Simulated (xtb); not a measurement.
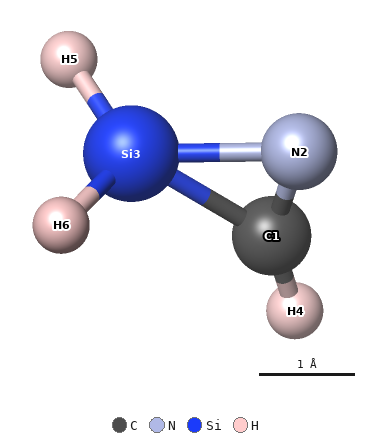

Figure 1. The input geometry (ball-and-stick view, seen at a tilt; atoms are numbered from 1 in the order of the input).

Energy and gradient calculation, with input and output: CH₃NSi

System: CH₃NSi.
Method: GFN-FF (xtb 6.7.1).

Input
```python
import subprocess
from rdkit import Chem
from rdkit.Chem import AllChem

molecule = Chem.AddHs(Chem.MolFromSmiles("C1=N[SiH2]1"))
AllChem.EmbedMolecule(molecule, randomSeed=522)
Chem.MolToXYZFile(molecule, "conf.xyz")
run = subprocess.run(["xtb", "--molden", "-v", "-c", "0", "--uhf", "0", "--gfnff", "--grad", "--", "conf.xyz"], capture_output=True, text=True)
print(run.stdout)
```

File conf.xyz
```
6

C      1.089505   -0.070334   -0.012228
N      0.594194   -0.312512    1.125745
Si    -0.767642    0.045328    0.056976
H      1.921349    0.045214   -0.729439
H     -1.339333    1.379490    0.073057
H     -1.498073   -1.087187   -0.514110
```

Hardware: 1 thread of Arm Neoverse V1, 24 GiB of memory available, shared host.

Command:
```bash
python run_xtb.py
```

The program's output
```
* xtb version 6.7.1
$$$$$$$$$$$$$$$$$$$$$$$$$$$$$$$$$$$$$$$$$$$$$$$$$$$$$$$$$$$$$$$$$$$$$$$$
 CONSTRAINTS & SCANS: DEBUG SECTION
$$$$$$$$$$$$$$$$$$$$$$$$$$$$$$$$$$$$$$$$$$$$$$$$$$$$$$$$$$$$$$$$$$$$$$$$
   ID    Z sym.   atoms
    1    6 C      1
    2    7 N      2
    3   14 Si     3
    4    1 H      4-6
$$$$$$$$$$$$$$$$$$$$$$$$$$$$$$$$$$$$$$$$$$$$$$$$$$$$$$$$$$$$$$$$$$$$$$$$

           -------------------------------------------------
          |                Calculation Setup                |
           -------------------------------------------------

          program call               : xtb --molden -v -c 0 --uhf 0 --gfnff --grad -- conf.xyz
          coordinate file            : conf.xyz
          xtbhome directory          : .
          path for xtb               : [file]
          xcontrol input file        : conf.xyz
          omp threads                :                     1

          entering GFN-FF setup routine... 6

          ==================== Thresholds ====================
          CN  :   150.00000
          rep :   500.00000
          disp:  2500.00000
          HB1 :   250.00000
          HB2 :   450.00000

          Pauling EN used:
          Z : 1  EN :  2.20
          Z : 6  EN :  2.55
          Z : 7  EN :  3.04
          Z :14  EN :  1.90
          electric field strengths (au): 0.000

           -------------------------------------------------
          |           Force Field Initialization            |
           -------------------------------------------------

          distances ...
          ----------------------------------------
          generating topology and atomic info file ...
          pair mat ...
          computing topology distances matrix with Floyd-Warshall algo ...
          making topology EEQ charges ...
          #fragments for EEQ constrain: 1
          ----------------------------------------
          generating topology and atomic info file ...
          pair mat ...
          computing topology distances matrix with Floyd-Warshall algo ...
          making topology EEQ charges ...
          #fragments for EEQ constrain: 1
          rings ...
          # BATM   4
          # H in HB   3
          iterative Hueckel run to get P ...
Hueckel system :  1 charge :   0 ndim/Nel :    2    2   eps(HOMO/LUMO)   -2.466039    0.000000

  atom   neighbors  erfCN metchar sp-hybrid imet pi  qest     coordinates
    1  C       3    2.78   0.00         2    0    1   0.009    2.058866   -0.132912   -0.023108
    2  N       2    1.92   0.00         2    0    1  -0.237    1.122864   -0.590562    2.127350
    3  Si      4    3.47   0.03         3    0    0   0.154   -1.450633    0.085658    0.107669
    4  H       1    0.97   0.01         0    0    0   0.051    3.630823    0.085442   -1.378440
    5  H       1    0.96   0.01         0    0    0   0.012   -2.530973    2.606858    0.138058
    6  H       1    0.96   0.01         0    0    0   0.012   -2.830948   -2.054486   -0.971527

molecular fragment  # atoms  topo charge
       1             6            -0.000

          #atoms :   6
          #bonds :   6

 bond atoms        type  in ring    R      R0    piBO    fqq  kbond(tot)  alp
C  N      1    2      2    3     1.264   1.128   0.994   1.042  -0.374   0.519
C  Si     1    3      1    3     1.862   1.745   0.000   1.009  -0.135   0.525
C  H      1    4      1    0     1.104   0.949   0.000   1.018  -0.186   0.490
N  Si     2    3      1    3     1.768   1.670   0.000   1.047  -0.165   0.649
Si H      3    5      1    0     1.452   1.374   0.000   1.006  -0.115   0.478
Si H      3    6      1    0     1.464   1.374   0.000   1.006  -0.115   0.478
          #angl  :   10

 angle atoms        phi0    phi      FC  pi rings
    1    3    2    82.000  65.655   0.135 F   3
    1    4    2   124.000 154.093   0.197 F   0
    1    4    3   124.000 140.252   0.088 F   0
    2    3    1    82.000  73.674   0.140 F   3
    3    2    1    82.000  40.671   0.220 F   3
    3    5    1    99.000 116.764   0.171 F   0
    3    5    2    99.000 118.866   0.169 F   0
    3    6    1    99.000 115.796   0.171 F   0
    3    6    2    99.000 117.628   0.169 F   0
    3    6    5    90.000 121.262   0.148 F   0
 torsion atoms        nrot   rings    phi0    phi      FC
    1    2    4    3   2      3       0.000 180.000   0.438
    1    3    2    5   1      3       0.000 104.045   0.033
    1    3    2    6   1      3       0.000 103.167   0.033
    1    3    4    2   1      3       0.000 180.000   0.033
    1    3    4    5   1      3       0.000  75.955   0.016
    1    3    4    6   1      3       0.000  76.833   0.016
    2    3    1    5   1      3       0.000  98.479   0.044
    2    3    1    6   1      3       0.000  98.310   0.044
 out-of-plane atoms          phi0    phi      FC
    1    4    2    3          0.000   0.000   0.551
          #tors  :   9
          #nmol  :   1
          #optfrag :   1

 GFN-FF setup done.

           -------------------------------------------------
          |                   G F N - F F                   |
          |          A general generic force-field          |
          |                  Version 1.0.3                  |
           -------------------------------------------------
          Number of HB bonds (bound hydrogen)     9
          Number of HB bonds (unbound hydrogen)   0
          Number of XB bonds                      0

 E+G (total)                   0 d,  0 h,  0 min,  0.000 sec
 distance/D3 list               ...        0 min,  0.000 sec (  1.222%)
 non bonded repulsion           ...        0 min,  0.000 sec (  3.715%)
 dCN                            ...        0 min,  0.000 sec (  2.862%)
 EEQ energy and q               ...        0 min,  0.000 sec ( 15.624%)
 D3                             ...        0 min,  0.000 sec (  7.863%)
 EEQ gradient                   ...        0 min,  0.000 sec (  2.445%)
 bonds                          ...        0 min,  0.000 sec (  8.798%)
 bend and torsion               ...        0 min,  0.000 sec ( 12.787%)
 bonded ATM                     ...        0 min,  0.000 sec (  2.893%)
 HB/XB (incl list setup)        ...        0 min,  0.000 sec ( 31.648%)

         :::::::::::::::::::::::::::::::::::::::::::::::::::::
         ::                     SUMMARY                     ::
         :::::::::::::::::::::::::::::::::::::::::::::::::::::
         :: total energy              -0.993359170463 Eh    ::
         :: gradient norm              0.046664154384 Eh/a0 ::
         ::.................................................::
         :: bond energy               -1.060284949647 Eh    ::
         :: angle energy               0.056816564539 Eh    ::
         :: torsion energy             0.001186949280 Eh    ::
         :: repulsion energy           0.029193134893 Eh    ::
         :: electrostat energy        -0.018265075311 Eh    ::
         :: dispersion energy         -0.002005892208 Eh    ::
         :: HB energy                  0.000000000000 Eh    ::
         :: XB energy                  0.000000000000 Eh    ::
         :: bonded atm energy          0.000000097991 Eh    ::
         :: external energy            0.000000000000 Eh    ::
         :: add. restraining           0.000000000000 Eh    ::
         :: total charge               0.000000000000 e     ::
         ::.................................................::
         :: atomisation energy         0.000000000000 Eh    ::
         :::::::::::::::::::::::::::::::::::::::::::::::::::::

           -------------------------------------------------
          |                Property Printout                |
           -------------------------------------------------

molecular dipole:
                 x           y           z       tot (Debye)
 q only:       -0.384       0.191      -0.682       2.048

           -------------------------------------------------
          | TOTAL ENERGY               -0.993359170463 Eh   |
          | GRADIENT NORM               0.046664154384 Eh/α |
           -------------------------------------------------
########################################################################
[WARNING] Runtime exception occurred
-1- gfnff_setup: Could not read topology file.
########################################################################

------------------------------------------------------------------------
 unit  open   action     filename
   10 false : read       conf.xyz
   10 false : read       conf.xyz
   10 false : read       conf.xyz
   10 false : read       [file]
   10 false : written    gfnff_topo
   10 false : written    gfnff_charges
   10 false : written    energy
   11 false : written    gradient
   10 false : written    conf.engrad

------------------------------------------------------------------------
------------------------------------------------------------------------
 total:
 *  cpu-time:     0 d,  0 h,  0 min,  0.003 sec
 * ratio c/w:     1.000 speedup
 SCF:
 *  cpu-time:     0 d,  0 h,  0 min,  0.000 sec
 * ratio c/w:     0.994 speedup
```

Key numbers

```tsv
quantity	value
outcome	converged
total energy	−0.993359 hartree
dispersion energy	−0.002006 hartree
largest force	1.595 eV/Å
dipole moment	2.05 D
peak memory	0.079 GiB
```
